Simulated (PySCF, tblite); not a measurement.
# C3H4O3: deprotonation, part 2 of 3

tblite 0.8.0 and PySCF 2.14.0. Atoms count from 0. Earlier steps stand in the parts before.

## 9. Geometry optimisation at PBE0-D3(BJ)/ma-def2-SVP

This step treats C₃H₃O₃−, `O=C1O[CH-]CO1`.

The job: settings as JSON, then the geometry in Å.

```
{"job": {"xc": "PBE0", "basis": "ma-def2-SVP", "d3": "d3bj", "grid": 1, "kind": "geom"}, "charge": -1, "multiplicity": 1}
O      2.702484    -0.164052     0.013262
C      1.487772    -0.127147    -0.007402
O      0.703038    -1.112939     0.264219
C     -0.734230    -0.726021     0.133391
C     -0.572894     0.784122    -0.085107
O      0.826501     1.021188    -0.317045
H     -1.017189    -1.179021    -0.852425
H     -1.145470     1.199335    -0.927865
H     -0.847099     1.362054     0.817968
```

The log of the run:

```text
step   0  E = -341.16843104  max force = 0.019517
step   1  E = -341.17308792  max force = 0.006249
step   2  E = -341.17341937  max force = 0.005488
step   3  E = -341.17363525  max force = 0.004698
step   4  E = -341.17373713  max force = 0.002494
step   5  E = -341.17375924  max force = 0.000971
step   6  E = -341.17376216  max force = 0.000979
step   7  E = -341.17376725  max force = 0.000259
optimisation converged
```

Run time: 52 s. Hardware: 1 thread of Arm Neoverse N1, shared host.

Along the way:

```csv
step,energy from step 0 (eV),largest force component (eV/Å)
0,0.0000,1.0036
1,-0.1267,0.3213
2,-0.1357,0.2822
3,-0.1416,0.2416
4,-0.1444,0.1282
5,-0.1450,0.0499
6,-0.1451,0.0503
7,-0.1452,0.0133
```

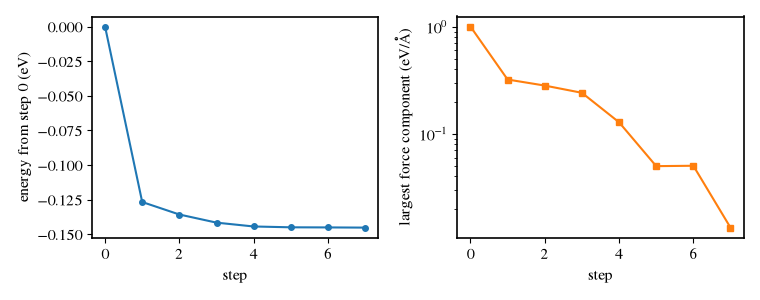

Energy and force, step by step.

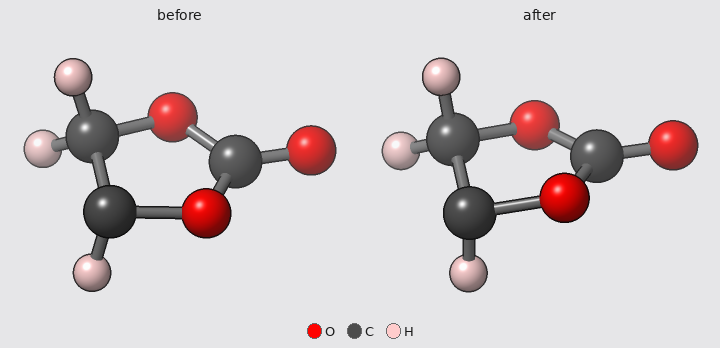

The geometry before (left) and after (right).

Close pairs (by a distance rule), those that changed most:

```csv
bond,before (Å),after (Å),change (Å)
C3–C4,1.534,1.482,-0.053
C4–O5,1.438,1.481,+0.043
C1–O2,1.289,1.320,+0.031
C1–O5,1.361,1.344,-0.016
O2–C3,1.494,1.503,+0.009
C3–H6,1.121,1.113,-0.008
C4–H8,1.107,1.110,+0.003
O0–C1,1.215,1.213,-0.002
```

The end geometry stands in the next job.

```
                         at the end point                value
  point group (found at 0.08 Å tolerance)                   C1
rotational constants (GHz, main isotopes)  8.595, 3.903, 2.821
```

## 10. Harmonic vibrations (C₃H₃O₃−): PBE0-D3(BJ)/ma-def2-SVP

The job: settings as JSON, then the geometry in Å.

```
{"job": {"xc": "PBE0", "basis": "ma-def2-SVP", "d3": "d3bj", "grid": 2, "kind": "hessian"}, "charge": -1, "multiplicity": 1}
O      2.670410    -0.160997     0.129927
C      1.460594    -0.093361     0.069039
O      0.622095    -1.003440     0.529214
C     -0.772424    -0.714536     0.049116
C     -0.614092     0.746718    -0.138398
O      0.813868     0.952590    -0.474048
H     -0.787092    -1.187436    -0.958746
H     -1.231196     1.166209    -0.948443
H     -0.761709     1.354041     0.779047
```

The log of the run:

```text
coarse grid: 8376 points
cycle   1  E = -340.9188547191  dE =  1.087e+00  |g| = 9.610e-01  |ddm| = 3.605e+00
cycle   2  E = -340.6560543922  dE =  2.628e-01  |g| = 1.546e+00  |ddm| = 3.860e+00
cycle   3  E = -341.0974537337  dE = -4.414e-01  |g| = 2.143e-01  |ddm| = 2.799e+00
cycle   4  E = -341.1058194404  dE = -8.366e-03  |g| = 7.601e-02  |ddm| = 3.171e-01
cycle   5  E = -341.1068669747  dE = -1.048e-03  |g| = 1.292e-02  |ddm| = 8.075e-02
cycle   6  E = -341.1068966476  dE = -2.967e-05  |g| = 6.827e-03  |ddm| = 3.140e-02
cycle   7  E = -341.1069058332  dE = -9.186e-06  |g| = 1.601e-03  |ddm| = 8.480e-03
final grid: 83368 points
cycle   8  E = -341.1737634339  dE = -2.981e-06  |g| = 1.369e-02  |ddm| = 5.092e-02
cycle   9  E = -341.1737162149  dE =  4.722e-05  |g| = 2.087e-02  |ddm| = 3.652e-02
cycle  10  E = -341.1737988581  dE = -8.264e-05  |g| = 9.601e-04  |ddm| = 2.248e-02
cycle  11  E = -341.1737990188  dE = -1.607e-07  |g| = 3.071e-04  |ddm| = 1.255e-03
cycle  12  E = -341.1737990356  dE = -1.679e-08  |g| = 8.660e-05  |ddm| = 4.482e-04
cycle  13  E = -341.1737990372  dE = -1.543e-09  |g| = 2.411e-05  |ddm| = 1.473e-04
cycle  14  E = -341.1737990373  dE = -1.057e-10  |g| = 1.245e-05  |ddm| = 5.768e-05
cycle  15  E = -341.1737990373  dE = -3.274e-11  |g| = 2.134e-06  |ddm| = 1.832e-05
converged SCF energy = -341.1737990373

mode    cm-1
  1     204.7
  2     320.1
  3     486.6
  4     683.7
  5     715.8
  6     788.4
  7     825.6
  8     872.7
  9     919.6
 10    1022.4
 11    1051.1
 12    1128.0
 13    1200.4
 14    1230.4
 15    1338.7
 16    1383.1
 17    1469.2
 18    1840.1
 19    2939.5
 20    2971.3
 21    3111.9
ZPE 158.525  H(298)-E 173.205  G(298)-E 84.984 kJ/mol  S 295.89 J/(mol K)
```

Run time: 4.3 min. Hardware: 1 thread of Arm Neoverse N1, shared host; peak memory 1.9 GiB.

Zero-point energy 158.53 kJ/mol (xTB gave 150.42).

## 11. Single point (C3H3O3−): PBE0-D3(BJ)/ma-def2-TZVP

Geometry: PBE0-D3(BJ)/ma-def2-SVP.

The job, as its differences from that of step 10:

```diff
@@ -1,2 +1,2 @@
-{"job": {"xc": "PBE0", "basis": "ma-def2-SVP", "d3": "d3bj", "grid": 2, "kind": "hessian"}, "charge": -1, "multiplicity": 1}
+{"job": {"kind": "sp", "xc": "PBE0", "basis": "ma-def2-TZVP", "d3": "d3bj", "grid": 2}, "charge": -1, "multiplicity": 1}
 O      2.670410    -0.160997     0.129927
```

The log of the run:

```text
coarse grid: 8376 points
cycle   1  E = -341.3540710573  dE =  1.129e+00  |g| = 1.031e+00  |ddm| = 2.442e+00
cycle   2  E = -341.0619893091  dE =  2.921e-01  |g| = 1.665e+00  |ddm| = 3.538e+00
cycle   3  E = -341.5482334376  dE = -4.862e-01  |g| = 2.089e-01  |ddm| = 2.406e+00
cycle   4  E = -341.5551399686  dE = -6.907e-03  |g| = 9.216e-02  |ddm| = 2.834e-01
cycle   5  E = -341.5565810207  dE = -1.441e-03  |g| = 1.416e-02  |ddm| = 6.634e-02
cycle   6  E = -341.5566153808  dE = -3.436e-05  |g| = 6.728e-03  |ddm| = 2.113e-02
cycle   7  E = -341.5566236874  dE = -8.307e-06  |g| = 1.811e-03  |ddm| = 9.042e-03
final grid: 83368 points
cycle   8  E = -341.5529546485  dE = -2.904e-05  |g| = 1.455e-02  |ddm| = 1.195e-01
cycle   9  E = -341.5529011708  dE =  5.348e-05  |g| = 2.253e-02  |ddm| = 2.974e-02
cycle  10  E = -341.5529909200  dE = -8.975e-05  |g| = 1.036e-03  |ddm| = 1.865e-02
cycle  11  E = -341.5529910628  dE = -1.428e-07  |g| = 5.315e-04  |ddm| = 1.105e-03
cycle  12  E = -341.5529911110  dE = -4.818e-08  |g| = 1.021e-04  |ddm| = 6.295e-04
cycle  13  E = -341.5529911130  dE = -2.000e-09  |g| = 3.406e-05  |ddm| = 1.353e-04
converged SCF energy = -341.5529911130
```

It took 15 s on 1 thread of Arm Neoverse N1, shared host; peak memory 0.7 GiB.

## 12. Single point (C₃H₄O₃): PBE0-D3(BJ)/ma-def2-TZVP in diethylether

Geometry: PBE0-D3(BJ)/ma-def2-SVP.

The job: settings as JSON, then the geometry in Å.

```
{"job": {"kind": "sp", "xc": "PBE0", "basis": "ma-def2-TZVP", "d3": "d3bj", "grid": 2, "solvent": "diethylether"}, "charge": 0, "multiplicity": 1}
O      2.677807    -0.188146     0.014285
C      1.494475    -0.103852     0.007445
O      0.644356    -1.080088     0.391483
C     -0.684579    -0.711227     0.063153
C     -0.577578     0.802414    -0.081830
O      0.795937     0.983409    -0.384025
H     -1.358983    -1.035315     0.866214
H     -0.975050    -1.206812    -0.878039
H     -1.185199     1.215295    -0.897389
H     -0.814378     1.334539     0.854272
```

The log of the run:

```text
final grid: 88736 points
cycle   1  E = -342.1887183800  dE = -1.005e-03  |g| = 4.291e-02  |ddm| = 2.186e-01
cycle   2  E = -342.1880427795  dE =  6.756e-04  |g| = 7.697e-02  |ddm| = 7.213e-02
cycle   3  E = -342.1890791648  dE = -1.036e-03  |g| = 6.591e-03  |ddm| = 4.285e-02
cycle   4  E = -342.1890868637  dE = -7.699e-06  |g| = 2.237e-03  |ddm| = 4.999e-03
cycle   5  E = -342.1890877051  dE = -8.414e-07  |g| = 5.923e-04  |ddm| = 1.421e-03
cycle   6  E = -342.1890877618  dE = -5.676e-08  |g| = 2.136e-04  |ddm| = 4.583e-04
cycle   7  E = -342.1890877703  dE = -8.508e-09  |g| = 4.201e-05  |ddm| = 1.469e-04
converged SCF energy = -342.1890877703
```

Run time: 16 s. Hardware: 1 thread of Arm Neoverse N1, shared host; peak memory 0.7 GiB.

## 13. Single point (C3H3O3−): PBE0-D3(BJ)/ma-def2-TZVP in diethylether

Geometry: PBE0-D3(BJ)/ma-def2-SVP.

The job: settings as JSON, then the geometry in Å.

```
{"job": {"kind": "sp", "xc": "PBE0", "basis": "ma-def2-TZVP", "d3": "d3bj", "grid": 2, "solvent": "diethylether"}, "charge": -1, "multiplicity": 1}
O      2.670410    -0.160997     0.129927
C      1.460594    -0.093361     0.069039
O      0.622095    -1.003440     0.529214
C     -0.772424    -0.714536     0.049116
C     -0.614092     0.746718    -0.138398
O      0.813868     0.952590    -0.474048
H     -0.787092    -1.187436    -0.958746
H     -1.231196     1.166209    -0.948443
H     -0.761709     1.354041     0.779047
```

The log of the run:

```text
final grid: 83368 points
cycle   1  E = -341.6242704793  dE = -1.312e-03  |g| = 3.452e-02  |ddm| = 7.893e-01
cycle   2  E = -341.6239674342  dE =  3.030e-04  |g| = 5.404e-02  |ddm| = 9.272e-02
cycle   3  E = -341.6245750061  dE = -6.076e-04  |g| = 6.745e-03  |ddm| = 5.401e-02
cycle   4  E = -341.6245827930  dE = -7.787e-06  |g| = 2.348e-03  |ddm| = 1.421e-02
cycle   5  E = -341.6245839353  dE = -1.142e-06  |g| = 5.833e-04  |ddm| = 7.275e-03
cycle   6  E = -341.6245840182  dE = -8.290e-08  |g| = 2.210e-04  |ddm| = 3.268e-03
cycle   7  E = -341.6245840296  dE = -1.134e-08  |g| = 7.622e-05  |ddm| = 9.365e-04
cycle   8  E = -341.6245840306  dE = -1.043e-09  |g| = 3.501e-05  |ddm| = 2.268e-04
converged SCF energy = -341.6245840306
```

It took 16 s on 1 thread of Arm Neoverse N1, shared host; peak memory 0.7 GiB.

## 14. Deprotonation: PBE0-D3(BJ)/ma-def2-TZVP

This step combines the energies above: geometries from PBE0-D3(BJ)/ma-def2-SVP, zero-point and thermal terms from PBE0-D3(BJ)/ma-def2-SVP.

The job: settings as JSON, then the geometry in Å.

```
{"job": {"kind": "ac", "geom": {"xc": "PBE0", "basis": "ma-def2-SVP", "d3": "d3bj", "grid": 1}, "hess": 1, "level": {"xc": "PBE0", "basis": "ma-def2-TZVP", "d3": "d3bj", "solvents": ["diethylether"]}}, "charge": 0, "multiplicity": 1}
O      2.677807    -0.188146     0.014285
C      1.494475    -0.103852     0.007445
O      0.644356    -1.080088     0.391483
C     -0.684579    -0.711227     0.063153
C     -0.577578     0.802414    -0.081830
O      0.795937     0.983409    -0.384025
H     -1.358983    -1.035315     0.866214
H     -0.975050    -1.206812    -0.878039
H     -1.185199     1.215295    -0.897389
H     -0.814378     1.334539     0.854272
```

Output (the driver's rows laid out field by field):

```text
deprotonation site by site, PBE0-D3(BJ)/ma-def2-TZVP // PBE0-D3(BJ)/ma-def2-SVP

row 1
  formula                 C3H3O3
  charge                  -1
  multiplicity            1
  smiles                  O=C1O[CH-]CO1
  kept                    yes
  pieces                  1
  point_group             C1
  atom                    3
  element                 C
  electronic              1643.89
  enthalpy                1609.05
  free_energy             1575.96
  solution                diethylether 1414.18
  share_gas               1.0
  share_solution          diethylether 1.0
```

It took 14 min on 1 thread of Arm Neoverse N1, shared host; peak memory 0.7 GiB.

Energy needed to remove a proton (kJ/mol, gas phase, 298 K for the thermal columns):

| site | product | electronic | enthalpy | free energy |
| --- | --- | --- | --- | --- |
| C3 | O=C1O[CH-]CO1 | 1643.9 | 1609.0 | 1576.0 |

Free energies in a continuum (kJ/mol, same sign; the bare proton is left unsolvated, so these are no solution acidities or basicities): diethylether: C3 1414.2.

## 15. Single point (C3H4O3): PBE0-D3(BJ)/aug-cc-pVDZ

Geometry: PBE0-D3(BJ)/ma-def2-SVP.

The job, as its differences from that of step 14:

```diff
@@ -1,2 +1,2 @@
-{"job": {"kind": "ac", "geom": {"xc": "PBE0", "basis": "ma-def2-SVP", "d3": "d3bj", "grid": 1}, "hess": 1, "level": {"xc": "PBE0", "basis": "ma-def2-TZVP", "d3": "d3bj", "solvents": ["diethylether"]}}, "charge": 0, "multiplicity": 1}
+{"job": {"kind": "sp", "xc": "PBE0", "basis": "aug-cc-pVDZ", "d3": "d3bj", "grid": 2}, "charge": 0, "multiplicity": 1}
 O      2.677807    -0.188146     0.014285
```

The log of the run:

```text
coarse grid: 9000 points
cycle   1  E = -341.9158278648  dE =  1.289e+00  |g| = 9.426e-01  |ddm| = 6.716e+00
cycle   2  E = -341.5510182357  dE =  3.648e-01  |g| = 1.691e+00  |ddm| = 2.973e+00
cycle   3  E = -342.0709239761  dE = -5.199e-01  |g| = 2.592e-01  |ddm| = 2.000e+00
cycle   4  E = -342.0829488728  dE = -1.202e-02  |g| = 7.471e-02  |ddm| = 3.553e-01
cycle   5  E = -342.0839176161  dE = -9.687e-04  |g| = 1.021e-02  |ddm| = 9.056e-02
cycle   6  E = -342.0839402607  dE = -2.264e-05  |g| = 4.053e-03  |ddm| = 3.014e-02
cycle   7  E = -342.0839436629  dE = -3.402e-06  |g| = 8.180e-04  |ddm| = 7.167e-03
final grid: 88736 points
cycle   8  E = -342.0891662154  dE = -7.624e-06  |g| = 1.297e-02  |ddm| = 1.102e-01
cycle   9  E = -342.0891256598  dE =  4.056e-05  |g| = 1.966e-02  |ddm| = 4.400e-02
cycle  10  E = -342.0891973774  dE = -7.172e-05  |g| = 2.050e-03  |ddm| = 2.480e-02
cycle  11  E = -342.0891981483  dE = -7.709e-07  |g| = 2.584e-04  |ddm| = 2.467e-03
cycle  12  E = -342.0891981603  dE = -1.200e-08  |g| = 8.903e-05  |ddm| = 4.805e-04
cycle  13  E = -342.0891981621  dE = -1.730e-09  |g| = 1.832e-05  |ddm| = 1.776e-04
converged SCF energy = -342.0891981621
```

Run time: 12 s. Hardware: 1 thread of Arm Neoverse N1, shared host; peak memory 0.7 GiB.

## 16. Single point (C3H3O3−): PBE0-D3(BJ)/aug-cc-pVDZ

Geometry: PBE0-D3(BJ)/ma-def2-SVP.

The job: settings as JSON, then the geometry in Å.

```
{"job": {"kind": "sp", "xc": "PBE0", "basis": "aug-cc-pVDZ", "d3": "d3bj", "grid": 2}, "charge": -1, "multiplicity": 1}
O      2.670410    -0.160997     0.129927
C      1.460594    -0.093361     0.069039
O      0.622095    -1.003440     0.529214
C     -0.772424    -0.714536     0.049116
C     -0.614092     0.746718    -0.138398
O      0.813868     0.952590    -0.474048
H     -0.787092    -1.187436    -0.958746
H     -1.231196     1.166209    -0.948443
H     -0.761709     1.354041     0.779047
```

The log of the run:

```text
coarse grid: 8376 points
cycle   1  E = -341.2664694342  dE =  1.146e+00  |g| = 9.747e-01  |ddm| = 6.100e+00
cycle   2  E = -340.9959952628  dE =  2.705e-01  |g| = 1.567e+00  |ddm| = 4.085e+00
cycle   3  E = -341.4515337502  dE = -4.555e-01  |g| = 2.012e-01  |ddm| = 2.580e+00
cycle   4  E = -341.4586512267  dE = -7.117e-03  |g| = 7.703e-02  |ddm| = 3.759e-01
cycle   5  E = -341.4597340723  dE = -1.083e-03  |g| = 1.250e-02  |ddm| = 1.018e-01
cycle   6  E = -341.4597626295  dE = -2.856e-05  |g| = 6.230e-03  |ddm| = 3.783e-02
cycle   7  E = -341.4597702098  dE = -7.580e-06  |g| = 1.589e-03  |ddm| = 9.991e-03
final grid: 83368 points
cycle   8  E = -341.4653924432  dE = -4.768e-06  |g| = 1.306e-02  |ddm| = 9.845e-02
cycle   9  E = -341.4653456985  dE =  4.674e-05  |g| = 2.033e-02  |ddm| = 5.147e-02
cycle  10  E = -341.4654252271  dE = -7.953e-05  |g| = 9.174e-04  |ddm| = 2.876e-02
cycle  11  E = -341.4654253691  dE = -1.421e-07  |g| = 3.195e-04  |ddm| = 1.600e-03
cycle  12  E = -341.4654253881  dE = -1.895e-08  |g| = 7.988e-05  |ddm| = 8.484e-04
cycle  13  E = -341.4654253895  dE = -1.378e-09  |g| = 2.959e-05  |ddm| = 2.969e-04
converged SCF energy = -341.4654253895
```

Run time: 10 s. Hardware: 1 thread of Arm Neoverse N1, shared host; peak memory 0.7 GiB.

## 17. Deprotonation: PBE0-D3(BJ)/aug-cc-pVDZ

This step combines the energies above: geometries from PBE0-D3(BJ)/ma-def2-SVP, zero-point and thermal terms from PBE0-D3(BJ)/ma-def2-SVP.

The job: settings as JSON, then the geometry in Å.

```
{"job": {"kind": "ac", "geom": {"xc": "PBE0", "basis": "ma-def2-SVP", "d3": "d3bj", "grid": 1}, "hess": 1, "level": {"xc": "PBE0", "basis": "aug-cc-pVDZ", "d3": "d3bj"}}, "charge": 0, "multiplicity": 1}
O      2.677807    -0.188146     0.014285
C      1.494475    -0.103852     0.007445
O      0.644356    -1.080088     0.391483
C     -0.684579    -0.711227     0.063153
C     -0.577578     0.802414    -0.081830
O      0.795937     0.983409    -0.384025
H     -1.358983    -1.035315     0.866214
H     -0.975050    -1.206812    -0.878039
H     -1.185199     1.215295    -0.897389
H     -0.814378     1.334539     0.854272
```

Output (the driver's rows laid out field by field):

```text
deprotonation site by site, PBE0-D3(BJ)/aug-cc-pVDZ // PBE0-D3(BJ)/ma-def2-SVP

row 1
  formula                 C3H3O3
  charge                  -1
  multiplicity            1
  smiles                  O=C1O[CH-]CO1
  kept                    yes
  pieces                  1
  point_group             C1
  atom                    3
  element                 C
  electronic              1637.72
  enthalpy                1602.87
  free_energy             1569.79
  share_gas               1.0
```

It took 22 s on 1 thread of Arm Neoverse N1, shared host; peak memory 0.7 GiB.

Energy needed to remove a proton (kJ/mol, gas phase, 298 K for the thermal columns):

```
site        product  electronic  enthalpy  free energy
  C3  O=C1O[CH-]CO1      1637.7    1602.9       1569.8
```

## 18. Single point (C3H4O3): PBE0-D3(BJ)/6-311++G(2d,2p)

Geometry: PBE0-D3(BJ)/ma-def2-SVP.

The job, as its differences from that of step 17:

```diff
@@ -1,2 +1,2 @@
-{"job": {"kind": "ac", "geom": {"xc": "PBE0", "basis": "ma-def2-SVP", "d3": "d3bj", "grid": 1}, "hess": 1, "level": {"xc": "PBE0", "basis": "aug-cc-pVDZ", "d3": "d3bj"}}, "charge": 0, "multiplicity": 1}
+{"job": {"kind": "sp", "xc": "PBE0", "basis": "6-311++G(2d,2p)", "d3": "d3bj", "grid": 2}, "charge": 0, "multiplicity": 1}
 O      2.677807    -0.188146     0.014285
```

The log of the run:

```text
coarse grid: 9000 points
cycle   1  E = -341.9580214978  dE =  1.276e+00  |g| = 9.921e-01  |ddm| = 2.656e+00
cycle   2  E = -341.5701661968  dE =  3.879e-01  |g| = 1.778e+00  |ddm| = 1.804e+00
cycle   3  E = -342.1201059149  dE = -5.499e-01  |g| = 2.746e-01  |ddm| = 1.204e+00
cycle   4  E = -342.1327740679  dE = -1.267e-02  |g| = 8.574e-02  |ddm| = 2.012e-01
cycle   5  E = -342.1339511165  dE = -1.177e-03  |g| = 1.179e-02  |ddm| = 4.513e-02
cycle   6  E = -342.1339793056  dE = -2.819e-05  |g| = 4.504e-03  |ddm| = 1.075e-02
cycle   7  E = -342.1339832752  dE = -3.970e-06  |g| = 9.229e-04  |ddm| = 3.174e-03
final grid: 88736 points
cycle   8  E = -342.1465971495  dE = -3.359e-05  |g| = 1.481e-02  |ddm| = 5.285e-02
cycle   9  E = -342.1465507938  dE =  4.636e-05  |g| = 2.185e-02  |ddm| = 2.080e-02
cycle  10  E = -342.1466322243  dE = -8.143e-05  |g| = 2.131e-03  |ddm| = 1.353e-02
cycle  11  E = -342.1466329619  dE = -7.377e-07  |g| = 5.819e-04  |ddm| = 1.384e-03
cycle  12  E = -342.1466330179  dE = -5.597e-08  |g| = 1.332e-04  |ddm| = 3.710e-04
cycle  13  E = -342.1466330216  dE = -3.713e-09  |g| = 2.474e-05  |ddm| = 1.019e-04
converged SCF energy = -342.1466330216
```

Wall time 13 s (1 thread of Arm Neoverse N1, shared host).

## 19. Single point (C3H3O3−): PBE0-D3(BJ)/6-311++G(2d,2p)

Geometry: PBE0-D3(BJ)/ma-def2-SVP.

The job: settings as JSON, then the geometry in Å.

```
{"job": {"kind": "sp", "xc": "PBE0", "basis": "6-311++G(2d,2p)", "d3": "d3bj", "grid": 2}, "charge": -1, "multiplicity": 1}
O      2.670410    -0.160997     0.129927
C      1.460594    -0.093361     0.069039
O      0.622095    -1.003440     0.529214
C     -0.772424    -0.714536     0.049116
C     -0.614092     0.746718    -0.138398
O      0.813868     0.952590    -0.474048
H     -0.787092    -1.187436    -0.958746
H     -1.231196     1.166209    -0.948443
H     -0.761709     1.354041     0.779047
```

The log of the run:

```text
coarse grid: 8376 points
cycle   1  E = -341.3054242422  dE =  1.137e+00  |g| = 1.026e+00  |ddm| = 2.624e+00
cycle   2  E = -341.0149370914  dE =  2.905e-01  |g| = 1.658e+00  |ddm| = 3.723e+00
cycle   3  E = -341.4989024581  dE = -4.840e-01  |g| = 2.118e-01  |ddm| = 2.434e+00
cycle   4  E = -341.5061923534  dE = -7.290e-03  |g| = 9.031e-02  |ddm| = 3.322e-01
cycle   5  E = -341.5075737803  dE = -1.381e-03  |g| = 1.477e-02  |ddm| = 7.472e-02
cycle   6  E = -341.5076113867  dE = -3.761e-05  |g| = 6.991e-03  |ddm| = 4.392e-02
cycle   7  E = -341.5076204878  dE = -9.101e-06  |g| = 1.809e-03  |ddm| = 8.097e-03
final grid: 83368 points
cycle   8  E = -341.5207197375  dE = -2.699e-05  |g| = 1.518e-02  |ddm| = 6.650e-02
cycle   9  E = -341.5206637093  dE =  5.603e-05  |g| = 2.315e-02  |ddm| = 4.046e-02
cycle  10  E = -341.5207579599  dE = -9.425e-05  |g| = 1.144e-03  |ddm| = 2.481e-02
cycle  11  E = -341.5207581228  dE = -1.629e-07  |g| = 6.552e-04  |ddm| = 1.744e-03
cycle  12  E = -341.5207581966  dE = -7.379e-08  |g| = 1.145e-04  |ddm| = 7.720e-04
cycle  13  E = -341.5207581992  dE = -2.558e-09  |g| = 3.056e-05  |ddm| = 1.669e-04
converged SCF energy = -341.5207581992
```

Wall time 11 s (1 thread of Arm Neoverse N1, shared host).

## 20. Deprotonation: PBE0-D3(BJ)/6-311++G(2d,2p)

This step combines the energies above: geometries from PBE0-D3(BJ)/ma-def2-SVP, zero-point and thermal terms from PBE0-D3(BJ)/ma-def2-SVP.

The job: settings as JSON, then the geometry in Å.

```
{"job": {"kind": "ac", "geom": {"xc": "PBE0", "basis": "ma-def2-SVP", "d3": "d3bj", "grid": 1}, "hess": 1, "level": {"xc": "PBE0", "basis": "6-311++G(2d,2p)", "d3": "d3bj"}}, "charge": 0, "multiplicity": 1}
O      2.677807    -0.188146     0.014285
C      1.494475    -0.103852     0.007445
O      0.644356    -1.080088     0.391483
C     -0.684579    -0.711227     0.063153
C     -0.577578     0.802414    -0.081830
O      0.795937     0.983409    -0.384025
H     -1.358983    -1.035315     0.866214
H     -0.975050    -1.206812    -0.878039
H     -1.185199     1.215295    -0.897389
H     -0.814378     1.334539     0.854272
```

Output (the driver's rows laid out field by field):

```text
deprotonation site by site, PBE0-D3(BJ)/6-311++G(2d,2p) // PBE0-D3(BJ)/ma-def2-SVP

row 1
  formula                 C3H3O3
  charge                  -1
  multiplicity            1
  smiles                  O=C1O[CH-]CO1
  kept                    yes
  pieces                  1
  point_group             C1
  atom                    3
  element                 C
  electronic              1643.23
  enthalpy                1608.39
  free_energy             1575.3
  share_gas               1.0
```

Run time: 25 s. Hardware: 1 thread of Arm Neoverse N1, shared host.

Energy needed to remove a proton (kJ/mol, gas phase, 298 K for the thermal columns):

| site | product | electronic | enthalpy | free energy |
| --- | --- | --- | --- | --- |
| C3 | O=C1O[CH-]CO1 | 1643.2 | 1608.4 | 1575.3 |

(Continued in part 3 of 3.)
